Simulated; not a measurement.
# HfF+: the potential curve near its minimum, part 3 of 3

Aim: the potential curve near its minimum, for HfF+, with the cost of each level. Charge +1.

Gaussian bases.

## 27. Bond length 1.8356 Å, r2SCAN-D4/def2-QZVPP

input.yaml reads:

```yaml
crystal:
  periodic: [false, false, false]
  atoms:
    - { symbol: F, position_ang: [0.0, 0.0, 0.0] }
    - { symbol: Hf, position_ang: [0.0, 0.0, 1.8356] }
total_charge: 1
basis:
  gaussian: { orbitals: def2-QZVPP.json }
hamiltonian:
  xc: r2scan
  dispersion: d4
```

On the command line:

```sh
> dft run input.yaml --threads 2 --pin off --max-ram 5120MiB --backend cpu --events-out ev --progress --plain --runs-dir out
```

What it wrote (excerpt; [...] marks lines left out):

```text
Warning: RAYON_NUM_THREADS=2 ignored (pool sized by the plan → 2); use --threads N
[...]
Functional definition: r2SCAN
[...]
592 factors; their error is unknown
[...]
mean field -4015.88641035 eV, -147.5811035147 hartree, gradient 1.6e-5 eV, S^2 0.000000; 4 other end points of the search recorded, 0 dependent functions left out
reference -4015.88641908 eV, -147.5811038356 hartree; 10, 10 occupied and 128, 128 virtual orbitals, 592 factors
Total energy: -4015.89015746 eV, -147.5812412186 hartree
```

Run time: 4.8 s. Hardware: 2 threads of Intel Xeon Platinum 8259CL at 2.50GHz (Skylake/Cascade Lake), shared host; peak memory 0.22 GiB.

## 28. Bond length 1.8894 Å, r2SCAN-D4/def2-QZVPP

input.yaml, as its differences from that of step 27:

```diff
@@ -4,3 +4,3 @@
     - { symbol: F, position_ang: [0.0, 0.0, 0.0] }
-    - { symbol: Hf, position_ang: [0.0, 0.0, 1.8356] }
+    - { symbol: Hf, position_ang: [0.0, 0.0, 1.8894] }
 total_charge: 1
```

On the command line:

```sh
> dft run input.yaml --threads 2 --pin off --max-ram 5120MiB --backend cpu --events-out ev --progress --plain --runs-dir out
```

What it wrote (excerpt; [...] marks lines left out):

```text
Warning: RAYON_NUM_THREADS=2 ignored (pool sized by the plan → 2); use --threads N
[...]
Functional definition: r2SCAN
[...]
592 factors; their error is unknown
[...]
mean field -4015.77329922 eV, -147.5769467573 hartree, gradient 2.3e-5 eV, S^2 0.000000; 4 other end points of the search recorded, 0 dependent functions left out
reference -4015.77330791 eV, -147.5769470770 hartree; 10, 10 occupied and 128, 128 virtual orbitals, 592 factors
Total energy: -4015.77702752 eV, -147.5770837699 hartree
```

Wall time 4.6 s (2 threads of Intel Xeon Platinum 8259CL at 2.50GHz (Skylake/Cascade Lake), shared host); peak memory 0.22 GiB.

## 29. Bond length 1.9521 Å, r2SCAN-D4/def2-QZVPP

input.yaml, as its differences from that of step 28:

```diff
@@ -4,3 +4,3 @@
     - { symbol: F, position_ang: [0.0, 0.0, 0.0] }
-    - { symbol: Hf, position_ang: [0.0, 0.0, 1.8894] }
+    - { symbol: Hf, position_ang: [0.0, 0.0, 1.9521] }
 total_charge: 1
```

On the command line:

```sh
> dft run input.yaml --threads 2 --pin off --max-ram 5120MiB --backend cpu --events-out ev --progress --plain --runs-dir out
```

What it wrote (excerpt; [...] marks lines left out):

```text
Warning: RAYON_NUM_THREADS=2 ignored (pool sized by the plan → 2); use --threads N
[...]
Functional definition: r2SCAN
[...]
592 factors; their error is unknown
[...]
mean field -4015.55529271 eV, -147.5689351659 hartree, gradient 4.2e-5 eV, S^2 0.000000; 4 other end points of the search recorded, 0 dependent functions left out
reference -4015.55530139 eV, -147.5689354850 hartree; 10, 10 occupied and 128, 128 virtual orbitals, 592 factors
Total energy: -4015.55900073 eV, -147.5690714333 hartree
```

Wall time 5.2 s (2 threads of Intel Xeon Platinum 8259CL at 2.50GHz (Skylake/Cascade Lake), shared host); peak memory 0.22 GiB.

## 30. Bond length 2.0416 Å, r2SCAN-D4/def2-QZVPP

input.yaml, as its differences from that of step 29:

```diff
@@ -4,3 +4,3 @@
     - { symbol: F, position_ang: [0.0, 0.0, 0.0] }
-    - { symbol: Hf, position_ang: [0.0, 0.0, 1.9521] }
+    - { symbol: Hf, position_ang: [0.0, 0.0, 2.0416] }
 total_charge: 1
```

On the command line:

```sh
> dft run input.yaml --threads 2 --pin off --max-ram 5120MiB --backend cpu --events-out ev --progress --plain --runs-dir out
```

What it wrote (excerpt; [...] marks lines left out):

```text
Warning: RAYON_NUM_THREADS=2 ignored (pool sized by the plan → 2); use --threads N
[...]
Functional definition: r2SCAN
[...]
592 factors; their error is unknown
[...]
mean field -4015.13648419 eV, -147.5535442367 hartree, gradient 1.0e-5 eV, S^2 0.000000; 4 other end points of the search recorded, 0 dependent functions left out
reference -4015.13649287 eV, -147.5535445558 hartree; 10, 10 occupied and 128, 128 virtual orbitals, 592 factors
Total energy: -4015.14016645 eV, -147.5536795575 hartree
```

Run time: 5.2 s. Hardware: 2 threads of Intel Xeon Platinum 8259CL at 2.50GHz (Skylake/Cascade Lake), shared host; peak memory 0.22 GiB.

## 31. Bond length 1.576 Å, B3LYP-D4/def2-QZVPP

input.yaml reads:

```yaml
crystal:
  periodic: [false, false, false]
  atoms:
    - { symbol: F, position_ang: [0.0, 0.0, 0.0] }
    - { symbol: Hf, position_ang: [0.0, 0.0, 1.576] }
total_charge: 1
basis:
  gaussian: { orbitals: def2-QZVPP.json }
hamiltonian:
  xc: { name: B3LYP }
  dispersion: d4
```

On the command line:

```sh
> dft run input.yaml --threads 2 --pin off --max-ram 5120MiB --backend cpu --events-out ev --progress --plain --runs-dir out
```

What it wrote (excerpt; [...] marks lines left out):

```text
Warning: RAYON_NUM_THREADS=2 ignored (pool sized by the plan → 2); use --threads N
[...]
Functional definition: B3LYP
[...]
638 factors; their error is unknown
[...]
mean field -4015.92609461 eV, -147.5825618843 hartree, gradient 9.3e-6 eV, S^2 0.000000; 0 other end points of the search recorded, 0 dependent functions left out
reference -4015.92627049 eV, -147.5825683479 hartree; 10, 10 occupied and 128, 128 virtual orbitals, 638 factors
Total energy: -4015.96147212 eV, -147.5838619841 hartree
```

Wall time 1.6 s (2 threads of Intel Xeon Platinum 8259CL at 2.50GHz (Skylake/Cascade Lake), shared host); peak memory 0.2 GiB.

## 32. Bond length 1.6476 Å, B3LYP-D4/def2-QZVPP

input.yaml, as its differences from that of step 31:

```diff
@@ -4,3 +4,3 @@
     - { symbol: F, position_ang: [0.0, 0.0, 0.0] }
-    - { symbol: Hf, position_ang: [0.0, 0.0, 1.576] }
+    - { symbol: Hf, position_ang: [0.0, 0.0, 1.6476] }
 total_charge: 1
```

On the command line:

```sh
> dft run input.yaml --threads 2 --pin off --max-ram 5120MiB --backend cpu --events-out ev --progress --plain --runs-dir out
```

What it wrote (excerpt; [...] marks lines left out):

```text
Warning: RAYON_NUM_THREADS=2 ignored (pool sized by the plan → 2); use --threads N
[...]
Functional definition: B3LYP
[...]
638 factors; their error is unknown
[...]
mean field -4016.79740000 eV, -147.6145817671 hartree, gradient 8.5e-5 eV, S^2 0.000000; 0 other end points of the search recorded, 0 dependent functions left out
reference -4016.79757559 eV, -147.6145882196 hartree; 10, 10 occupied and 128, 128 virtual orbitals, 638 factors
Total energy: -4016.83245182 eV, -147.6158698976 hartree
```

It took 1.7 s on 2 threads of Intel Xeon Platinum 8259CL at 2.50GHz (Skylake/Cascade Lake), shared host; peak memory 0.2 GiB.

## 33. Bond length 1.7103 Å, B3LYP-D4/def2-QZVPP

input.yaml, as its differences from that of step 32:

```diff
@@ -4,3 +4,3 @@
     - { symbol: F, position_ang: [0.0, 0.0, 0.0] }
-    - { symbol: Hf, position_ang: [0.0, 0.0, 1.6476] }
+    - { symbol: Hf, position_ang: [0.0, 0.0, 1.7103] }
 total_charge: 1
```

On the command line:

```sh
> dft run input.yaml --threads 2 --pin off --max-ram 5120MiB --backend cpu --events-out ev --progress --plain --runs-dir out
```

What it wrote (excerpt; [...] marks lines left out):

```text
Warning: RAYON_NUM_THREADS=2 ignored (pool sized by the plan → 2); use --threads N
[...]
Functional definition: B3LYP
[...]
638 factors; their error is unknown
[...]
mean field -4017.21150426 eV, -147.6297998176 hartree, gradient 3.7e-5 eV, S^2 0.000000; 0 other end points of the search recorded, 0 dependent functions left out
reference -4017.21167980 eV, -147.6298062689 hartree; 10, 10 occupied and 128, 128 virtual orbitals, 638 factors
Total energy: -4017.24629205 eV, -147.6310782455 hartree
```

Run time: 1.6 s. Hardware: 2 threads of Intel Xeon Platinum 8259CL at 2.50GHz (Skylake/Cascade Lake), shared host; peak memory 0.2 GiB.

## 34. Bond length 1.7551 Å, B3LYP-D4/def2-QZVPP

input.yaml, as its differences from that of step 33:

```diff
@@ -4,3 +4,3 @@
     - { symbol: F, position_ang: [0.0, 0.0, 0.0] }
-    - { symbol: Hf, position_ang: [0.0, 0.0, 1.7103] }
+    - { symbol: Hf, position_ang: [0.0, 0.0, 1.7551] }
 total_charge: 1
```

On the command line:

```sh
> dft run input.yaml --threads 2 --pin off --max-ram 5120MiB --backend cpu --events-out ev --progress --plain --runs-dir out
```

What it wrote (excerpt; [...] marks lines left out):

```text
Warning: RAYON_NUM_THREADS=2 ignored (pool sized by the plan → 2); use --threads N
[...]
Functional definition: B3LYP
[...]
638 factors; their error is unknown
[...]
mean field -4017.35704595 eV, -147.6351483764 hartree, gradient 2.5e-5 eV, S^2 0.000000; 0 other end points of the search recorded, 0 dependent functions left out
reference -4017.35722152 eV, -147.6351548285 hartree; 10, 10 occupied and 128, 128 virtual orbitals, 638 factors
Total energy: -4017.39165560 eV, -147.6364202575 hartree
```

Run time: 1.6 s. Hardware: 2 threads of Intel Xeon Platinum 8259CL at 2.50GHz (Skylake/Cascade Lake), shared host; peak memory 0.2 GiB.

## 35. Bond length 1.7909 Å, B3LYP-D4/def2-QZVPP

input.yaml, as its differences from that of step 34:

```diff
@@ -4,3 +4,3 @@
     - { symbol: F, position_ang: [0.0, 0.0, 0.0] }
-    - { symbol: Hf, position_ang: [0.0, 0.0, 1.7551] }
+    - { symbol: Hf, position_ang: [0.0, 0.0, 1.7909] }
 total_charge: 1
```

On the command line:

```sh
> dft run input.yaml --threads 2 --pin off --max-ram 5120MiB --backend cpu --events-out ev --progress --plain --runs-dir out
```

What it wrote (excerpt; [...] marks lines left out):

```text
Warning: RAYON_NUM_THREADS=2 ignored (pool sized by the plan → 2); use --threads N
[...]
Functional definition: B3LYP
[...]
638 factors; their error is unknown
[...]
mean field -4017.40205188 eV, -147.6368023136 hartree, gradient 5.7e-5 eV, S^2 0.000000; 0 other end points of the search recorded, 0 dependent functions left out
reference -4017.40222743 eV, -147.6368087650 hartree; 10, 10 occupied and 128, 128 virtual orbitals, 638 factors
Total energy: -4017.43652473 eV, -147.6380691674 hartree
```

It took 1.4 s on 2 threads of Intel Xeon Platinum 8259CL at 2.50GHz (Skylake/Cascade Lake), shared host; peak memory 0.2 GiB.

## 36. Bond length 1.8356 Å, B3LYP-D4/def2-QZVPP

input.yaml, as its differences from that of step 35:

```diff
@@ -4,3 +4,3 @@
     - { symbol: F, position_ang: [0.0, 0.0, 0.0] }
-    - { symbol: Hf, position_ang: [0.0, 0.0, 1.7909] }
+    - { symbol: Hf, position_ang: [0.0, 0.0, 1.8356] }
 total_charge: 1
```

On the command line:

```sh
> dft run input.yaml --threads 2 --pin off --max-ram 5120MiB --backend cpu --events-out ev --progress --plain --runs-dir out
```

What it wrote (excerpt; [...] marks lines left out):

```text
Warning: RAYON_NUM_THREADS=2 ignored (pool sized by the plan → 2); use --threads N
[...]
Functional definition: B3LYP
[...]
638 factors; their error is unknown
[...]
mean field -4017.38607156 eV, -147.6362150476 hartree, gradient 8.2e-5 eV, S^2 0.000000; 0 other end points of the search recorded, 0 dependent functions left out
reference -4017.38624701 eV, -147.6362214955 hartree; 10, 10 occupied and 128, 128 virtual orbitals, 638 factors
Total energy: -4017.42037986 eV, -147.6374758544 hartree
```

Wall time 1.6 s (2 threads of Intel Xeon Platinum 8259CL at 2.50GHz (Skylake/Cascade Lake), shared host); peak memory 0.2 GiB.

## 37. Bond length 1.8894 Å, B3LYP-D4/def2-QZVPP

input.yaml, as its differences from that of step 36:

```diff
@@ -4,3 +4,3 @@
     - { symbol: F, position_ang: [0.0, 0.0, 0.0] }
-    - { symbol: Hf, position_ang: [0.0, 0.0, 1.8356] }
+    - { symbol: Hf, position_ang: [0.0, 0.0, 1.8894] }
 total_charge: 1
```

On the command line:

```sh
> dft run input.yaml --threads 2 --pin off --max-ram 5120MiB --backend cpu --events-out ev --progress --plain --runs-dir out
```

What it wrote (excerpt; [...] marks lines left out):

```text
Warning: RAYON_NUM_THREADS=2 ignored (pool sized by the plan → 2); use --threads N
[...]
Functional definition: B3LYP
[...]
638 factors; their error is unknown
[...]
mean field -4017.28237875 eV, -147.6324044073 hartree, gradient 7.6e-6 eV, S^2 0.000000; 0 other end points of the search recorded, 0 dependent functions left out
reference -4017.28255402 eV, -147.6324108481 hartree; 10, 10 occupied and 128, 128 virtual orbitals, 638 factors
Total energy: -4017.31649743 eV, -147.6336582455 hartree
```

Run time: 1.6 s. Hardware: 2 threads of Intel Xeon Platinum 8259CL at 2.50GHz (Skylake/Cascade Lake), shared host; peak memory 0.2 GiB.

## 38. Bond length 1.9521 Å, B3LYP-D4/def2-QZVPP

input.yaml, as its differences from that of step 37:

```diff
@@ -4,3 +4,3 @@
     - { symbol: F, position_ang: [0.0, 0.0, 0.0] }
-    - { symbol: Hf, position_ang: [0.0, 0.0, 1.8894] }
+    - { symbol: Hf, position_ang: [0.0, 0.0, 1.9521] }
 total_charge: 1
```

On the command line:

```sh
> dft run input.yaml --threads 2 --pin off --max-ram 5120MiB --backend cpu --events-out ev --progress --plain --runs-dir out
```

What it wrote (excerpt; [...] marks lines left out):

```text
Warning: RAYON_NUM_THREADS=2 ignored (pool sized by the plan → 2); use --threads N
[...]
Functional definition: B3LYP
[...]
638 factors; their error is unknown
[...]
mean field -4017.07432659 eV, -147.6247586315 hartree, gradient 1.1e-5 eV, S^2 0.000000; 0 other end points of the search recorded, 0 dependent functions left out
reference -4017.07450161 eV, -147.6247650634 hartree; 10, 10 occupied and 128, 128 virtual orbitals, 638 factors
Total energy: -4017.10823504 eV, -147.6260047441 hartree
```

It took 1.7 s on 2 threads of Intel Xeon Platinum 8259CL at 2.50GHz (Skylake/Cascade Lake), shared host; peak memory 0.2 GiB.

## 39. Bond length 2.0416 Å, B3LYP-D4/def2-QZVPP

input.yaml, as its differences from that of step 38:

```diff
@@ -4,3 +4,3 @@
     - { symbol: F, position_ang: [0.0, 0.0, 0.0] }
-    - { symbol: Hf, position_ang: [0.0, 0.0, 1.9521] }
+    - { symbol: Hf, position_ang: [0.0, 0.0, 2.0416] }
 total_charge: 1
```

On the command line:

```sh
> dft run input.yaml --threads 2 --pin off --max-ram 5120MiB --backend cpu --events-out ev --progress --plain --runs-dir out
```

What it wrote (excerpt; [...] marks lines left out):

```text
Warning: RAYON_NUM_THREADS=2 ignored (pool sized by the plan → 2); use --threads N
[...]
Functional definition: B3LYP
[...]
638 factors; their error is unknown
[...]
mean field -4016.66777321 eV, -147.6098180703 hartree, gradient 1.2e-5 eV, S^2 0.000000; 0 other end points of the search recorded, 0 dependent functions left out
reference -4016.66794805 eV, -147.6098244956 hartree; 10, 10 occupied and 128, 128 virtual orbitals, 638 factors
Total energy: -4016.70140161 eV, -147.6110538913 hartree
```

Wall time 1.4 s (2 threads of Intel Xeon Platinum 8259CL at 2.50GHz (Skylake/Cascade Lake), shared host); peak memory 0.2 GiB.

## 40. The levels compared

| level | F1–Hf2 (Å) | rotational constants (MHz) | CPU time |
| --- | --- | --- | --- |
| PBE0-D4/def2-TZVPP | 1.7909 | 9169.8 | 11 s |

Constants are for the commonest isotopes at the equilibrium geometry; times are CPU times of the relaxations.

## 41. All points

Energy above each level's lowest point, in eV:

| bond length (Å) | PBE0-D4/def2-QZVPP | PBE-D4/def2-QZVPP | r2SCAN-D4/def2-QZVPP | B3LYP-D4/def2-QZVPP |
| --- | --- | --- | --- | --- |
| 1.576 | 1.3575 | 1.4452 | 1.4316 | 1.4751 |
| 1.6476 | 0.5303 | 0.5901 | 0.5753 | 0.6041 |
| 1.7103 | 0.1510 | 0.1851 | 0.1743 | 0.1902 |
| 1.7551 | 0.0281 | 0.0434 | 0.0379 | 0.0449 |
| 1.7909 | 0.0000 | 0.0000 | 0.0000 | 0.0000 |
| 1.8356 | 0.0357 | 0.0162 | 0.0244 | 0.0161 |
| 1.8894 | 0.1611 | 0.1177 | 0.1375 | 0.1200 |
| 1.9521 | 0.3921 | 0.3204 | 0.3556 | 0.3283 |
| 2.0416 | 0.8274 | 0.7147 | 0.7744 | 0.7351 |

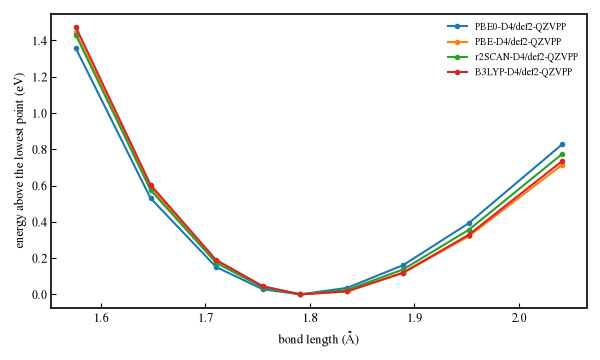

The curves; lines join the points.

From a polynomial through each level's points:

| level | re (Å) | ωe (cm⁻¹) | CPU time of the points |
| --- | --- | --- | --- |
| PBE0-D4/def2-QZVPP | 1.7916 | 793 | 22 s |
| PBE-D4/def2-QZVPP | 1.8028 | 768 | 48 s |
| r2SCAN-D4/def2-QZVPP | 1.7982 | 785 | 82 s |
| B3LYP-D4/def2-QZVPP | 1.8031 | 777 | 26 s |

## 42. Summary of results

What follows sums up all 3 parts.

| quantity | value |
| --- | --- |
| F1–Hf2 at PBE0-D4/def2-TZVPP | 1.791 Å |
| re, B3LYP-D4/def2-QZVPP | 1.8031 Å |
| ωe, B3LYP-D4/def2-QZVPP | 777 cm⁻¹ |

The minimum moves by 0.012 Å and the harmonic frequency by 25 cm⁻¹ across the levels. Heavy atoms carry effective core potentials in def2 sets, and spin-orbit coupling is left out.
